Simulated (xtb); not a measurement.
Energy and gradient calculation of C4H7Al

The run: energy and gradient calculation of C4H7Al (AlMe2(CCH)), SMILES C#[C][Al]([CH3])[CH3]. Method and program: GFN0-xTB (xtb 6.7.1).

The geometry comes from this level: GFN2-xTB.

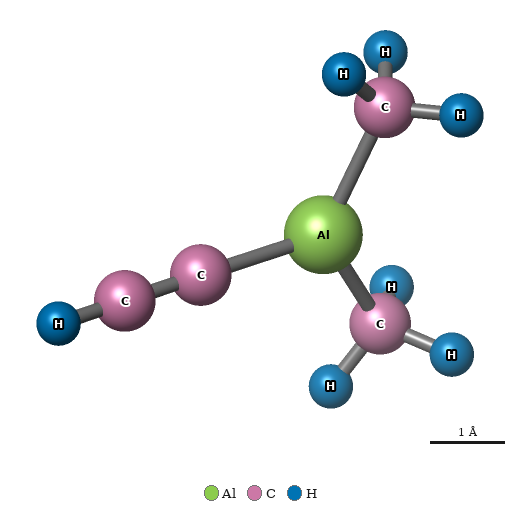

*The input geometry (ball-and-stick view, seen at a tilt). Sticks mark near contacts.*

Bond lengths as drawn: Al–C 1.95 to 1.99 Å, C–C 1.21 Å and C–H 1.06 to 1.10 Å.

Key numbers:

| quantity | value |
| --- | --- |
| outcome | converged |
| electrons treated | 26 |
| total energy | −13.575502 hartree |
| dispersion energy | −0.002612 hartree |
| basis functions | 40 |
| largest force | 0.379 eV/Å |
| HOMO | −11.60 eV |
| LUMO | −7.24 eV |
| dipole moment | 0.62 D |
| hardware | 1 thread of Arm Neoverse N1, 16 GiB of memory available, shared host |
| peak memory | 0.076 GiB |

Input (input.xyz):
```
12

Al     0.02343     0.05191    -0.00156
C      2.01267    -0.02423    -0.00993
H      2.46416     0.39211     0.89742
H      2.46162     0.52096    -0.84779
H      2.35753    -1.06184    -0.08538
C     -1.01417     1.75119    -0.00029
H     -0.88420     2.33726    -0.91671
H     -0.74476     2.41892     0.82581
H     -2.08733     1.54857     0.09315
C     -0.95816    -1.63627     0.00695
C     -1.55579    -2.68969     0.01573
H     -2.07498    -3.60889     0.02262
```

File .CHRG:
```
0
```

File .UHF:
```
0
```

Run as:
```bash
xtb input.xyz --grad --gfn 0 | tee out.txt
```

The program's output:
```
* xtb version 6.7.1
   ID    Z sym.   atoms
    1   13 Al     1
    2    6 C      2, 6, 10, 11
    3    1 H      3-5, 7-9, 12

           -------------------------------------------------
          |                Calculation Setup                |
           -------------------------------------------------

          program call               : xtb input.xyz --grad --gfn 0
          coordinate file            : input.xyz
          omp threads                :                     1

           -------------------------------------------------
          |                 G F N 0 - x T B                 |
           -------------------------------------------------

      * Hamiltonian:
        H0-scaling (s, p, d)           2.000000    2.486800    2.270000
        zeta-weighting                 1.000000
      * Dispersion:
        s8                             2.850000
        a1                             0.800000
        a2                             4.600000
        s9                             0.000000
      * Repulsion:
        kExp                           1.500000
        rExp                           1.000000
      * Coulomb:
        alpha                          0.000000
        third order                    atomic
        anisotropic                    false
      * Polar bond correction:
        rad-shift                      0.053700
        strength                      -0.012900
        en-exp                         3.484700
        en-scale                       0.509700

          ...................................................
          :                      SETUP                      :
          :.................................................:
          :  # basis functions                  40          :
          :  # atomic orbitals                  39          :
          :  # shells                           25          :
          :  # electrons                        26          :
          :  electronic temp.          300.0000000     K    :
          :  accuracy                    1.0000000          :
          :  -> integral cutoff          0.2500000E+02      :
          :  -> integral neglect         0.1000000E-07      :
          ...................................................
  Checking positiv definite overlap ...  done.

         #    Occupation            Energy/Eh            Energy/eV
      -------------------------------------------------------------
         1        2.0000           -0.6495311             -17.6746
       ...           ...                  ...                  ...
         7        2.0000           -0.5265819             -14.3290
         8        2.0000           -0.5241792             -14.2636
         9        2.0000           -0.4860208             -13.2253
        10        2.0000           -0.4616302             -12.5616
        11        2.0000           -0.4614879             -12.5577
        12        2.0000           -0.4512361             -12.2788
        13        2.0000           -0.4262232             -11.5981 (HOMO)
        14                         -0.2662447              -7.2449 (LUMO)
        15                         -0.2544324              -6.9235
        16                         -0.2433135              -6.6209
        17                         -0.1644200              -4.4741
        18                         -0.1556978              -4.2368
       ...                                ...                  ...
        39                          1.3813306              37.5879
      -------------------------------------------------------------
                  HL-Gap            0.1599785 Eh            4.3532 eV
             Fermi-level            0.0000000 Eh            0.0000 eV

 EHT (total)                   0 d,  0 h,  0 min,  0.003 sec
 EHT setup                      ...        0 min,  0.000 sec (  1.964%)
 Coordination number            ...        0 min,  0.000 sec (  0.871%)
 EEQ model density              ...        0 min,  0.000 sec (  1.360%)
 D4 Dispersion                  ...        0 min,  0.000 sec (  3.827%)
 Integral evaluation            ...        0 min,  0.001 sec ( 28.062%)
 Cholesky factorization         ...        0 min,  0.000 sec (  1.546%)
 Zeroth order Hamiltonian       ...        0 min,  0.000 sec ( 14.916%)
 Gradient calculation           ...        0 min,  0.001 sec ( 44.417%)

         :::::::::::::::::::::::::::::::::::::::::::::::::::::
         ::                     SUMMARY                     ::
         :::::::::::::::::::::::::::::::::::::::::::::::::::::
         :: total energy             -13.575502145362 Eh    ::
         :: gradient norm              0.013956120334 Eh/a0 ::
         :: HOMO-LUMO gap              4.353237022486 eV    ::
         ::.................................................::
         :: H0 energy                -13.769021436739 Eh    ::
         :: repulsion energy           0.257472198768 Eh    ::
         :: electrostat energy        -0.061340503344 Eh    ::
         :: -> Gsolv                   0.000000000000 Eh    ::
         ::    -> Gsasa                0.000000000000 Eh    ::
         ::    -> Gshift               0.000000000000 Eh    ::
         :: dispersion energy         -0.002612404048 Eh    ::
         :: short-range corr.          0.000000000000 Eh    ::
         :: add. restraining           0.000000000000 Eh    ::
         :: total charge              -0.000000000000 e     ::
         :::::::::::::::::::::::::::::::::::::::::::::::::::::

           -------------------------------------------------
          |                Property Printout                |
           -------------------------------------------------

    * Orbital Energies and Occupations

         #    Occupation            Energy/Eh            Energy/eV
      -------------------------------------------------------------
         1        2.0000           -0.6495311             -17.6746
         2        2.0000           -0.6293570             -17.1257
         3        2.0000           -0.6236147             -16.9694
         4        2.0000           -0.5815820             -15.8257
         5        2.0000           -0.5318153             -14.4714
         6        2.0000           -0.5312513             -14.4561
         7        2.0000           -0.5265819             -14.3290
         8        2.0000           -0.5241792             -14.2636
         9        2.0000           -0.4860208             -13.2253
        10        2.0000           -0.4616302             -12.5616
        11        2.0000           -0.4614879             -12.5577
        12        2.0000           -0.4512361             -12.2788
        13        2.0000           -0.4262232             -11.5981 (HOMO)
        14                         -0.2662447              -7.2449 (LUMO)
        15                         -0.2544324              -6.9235
        16                         -0.2433135              -6.6209
        17                         -0.1644200              -4.4741
        18                         -0.1556978              -4.2368
        19                         -0.1493303              -4.0635
        20                         -0.1340288              -3.6471
        21                         -0.1300273              -3.5382
        22                         -0.1150692              -3.1312
        23                         -0.1079431              -2.9373
        24                         -0.0415628              -1.1310
       ...                                ...                  ...
        39                          1.3813306              37.5879
      -------------------------------------------------------------
                  HL-Gap            0.1599785 Eh            4.3532 eV
             Fermi-level            0.0000000 Eh            0.0000 eV

     #   Z          covCN         q      C6AA      α(0)
     1  13          2.517     0.353   139.990    23.200
     2   6          3.608    -0.541    37.963     8.991
     3   1          0.924     0.155     1.359     1.823
     4   1          0.924     0.155     1.361     1.824
     5   1          0.924     0.163     1.305     1.786
     6   6          3.608    -0.542    37.966     8.992
     7   1          0.924     0.155     1.359     1.823
     8   1          0.924     0.155     1.361     1.824
     9   1          0.924     0.163     1.306     1.787
    10   6          1.822    -0.152    36.111     9.698
    11   6          1.911    -0.217    38.127     9.961
    12   1          0.928     0.154     1.367     1.828

 Mol. C6AA /au·bohr⁶  :       1949.055448
 Mol. C8AA /au·bohr⁸  :      74803.762025
 Mol. α(0) /au        :         73.537565

Wiberg/Mayer (AO) data.
largest (>0.10) Wiberg bond orders for each atom

 ---------------------------------------------------------------------------
     #   Z sym  total        # sym  WBO       # sym  WBO       # sym  WBO
 ---------------------------------------------------------------------------
     1  13      3.013 --     6      0.887     2      0.886    10      0.813
                            11      0.107
     2   6      3.793 --     5      0.932     4      0.929     3      0.929
                             1      0.886
     3   1      0.983 --     2      0.929
     4   1      0.983 --     2      0.929
     5   1      0.983 --     2      0.932
     6   6      3.793 --     9      0.932     8      0.929     7      0.929
                             1      0.887
     7   1      0.983 --     6      0.929
     8   1      0.983 --     6      0.929
     9   1      0.983 --     6      0.932
    10   6      3.747 --    11      2.862     1      0.813
    11   6      3.956 --    10      2.862    12      0.961     1      0.107
    12   1      0.984 --    11      0.961
 ---------------------------------------------------------------------------

Topologies differ in total number of bonds
Writing topology from bond orders to xtbtopo.mol

 dipole moment from electron density (au)
     X       Y       Z
   0.1264   0.2081   0.0012  total (Debye):    0.619

           -------------------------------------------------
          | TOTAL ENERGY              -13.575502145362 Eh   |
          | GRADIENT NORM               0.013956120334 Eh/α |
          | HOMO-LUMO GAP               4.353237022486 eV   |
           -------------------------------------------------

------------------------------------------------------------------------
------------------------------------------------------------------------
 total:
 *  cpu-time:     0 d,  0 h,  0 min,  0.014 sec
 * ratio c/w:     0.998 speedup
 SCF:
 *  cpu-time:     0 d,  0 h,  0 min,  0.003 sec
 * ratio c/w:     1.000 speedup
```

Standard error:
```
normal termination of xtb
```
